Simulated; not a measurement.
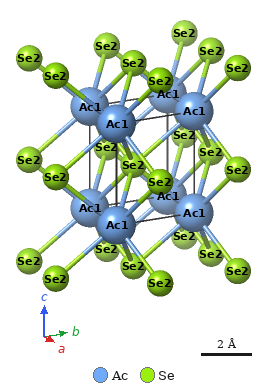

Solid AcSe (built on the WC type) (coarse preliminary run), before the relaxation. The picture is a ball-and-stick view of the cell of the calculation, seen slightly off an axis.

Case: volume 34.088 Å^3/atom.

Method: DFT PBEsol, scalar-relativistic, plane waves, PAW.

The input:
```yaml
crystal:
  lattice:
    - [4.3602431727, 0.0, 0.0]
    - [-2.1801215863, 3.7760813543, 0.0]
    - [0.0, 0.0, 4.1407532719]
  atoms:
    - { symbol: Ac, position: [0.0, 0.0, 0.0] }
    - { symbol: Se, position: [0.6666666667, 0.3333333333, 0.5] }
basis:
  ecutwfc: 600
  ecutrho_ratio: 5
kpoints:
  mp_grid: { grid: [6, 6, 4] }
hamiltonian:
  xc: pbesol
scf:
  occupations: { method: gaussian, width: 0.05 }
output:
  forces: true
  stress: true
  eigenvalues: true
relax:
  f_tol: 0.04
  max_steps: 40
  cell: { stress_tol: 0.4, fix: [volume] }
```

Command:
```bash
dft run input.yaml --threads 4 --pin off --max-ram 8192MiB --backend cpu --events-out ev --progress --plain --runs-dir out
```

Q: Predict the outcome.

A: Over 1 accepted move (2 points after the start) the energy falls by 0.6 meV per atom. All forces vanish by symmetry, so only the cell relaxes. Pressure: −4.79 GPa at the start and −4.87 GPa at the end. The SCF was repeated once at an unchanged geometry on a basis and grid sized afresh for the cell, which shifted the energy by less than 0.05 meV per atom at most. No atom moves by more than 0.005 Å relative to the cell. The drawn cell changes at constant volume: a = b 4.360 → 4.341 Å (−0.4 %), c 4.141 → 4.178 Å (+0.9 %). The space group stays P-6m2 (No. 187).

History of the run:

```csv
step,"E − E(0), meV/atom","pressure, GPa",note
0,0.00,-4.79,
1,-0.65,-4.87,
2,-0.65,-4.87,"same geometry, new basis"
```

Final geometry:

```
CELL_PARAMETERS angstrom
4.34091 0.00000 0.00000
-2.17046 3.75934 0.00000
0.00000 0.00000 4.17771
ATOMIC_POSITIONS crystal
Ac 0.00000 0.00000 0.00000
Se 0.66667 0.33333 0.50000
```

After the run, drawn alike:

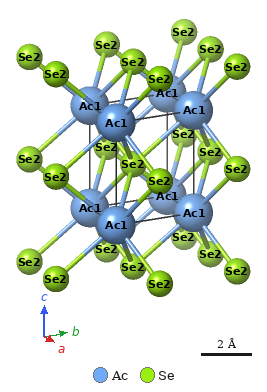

Limits of the set-up: the k-point mesh is coarse for a cell with partly filled bands.

Time and hardware: a run of the PBEsol fixed-volume relaxation behind this (2 atoms in its input) took 10 s of wall time on 4 threads (processor not recorded). The program was a development build.
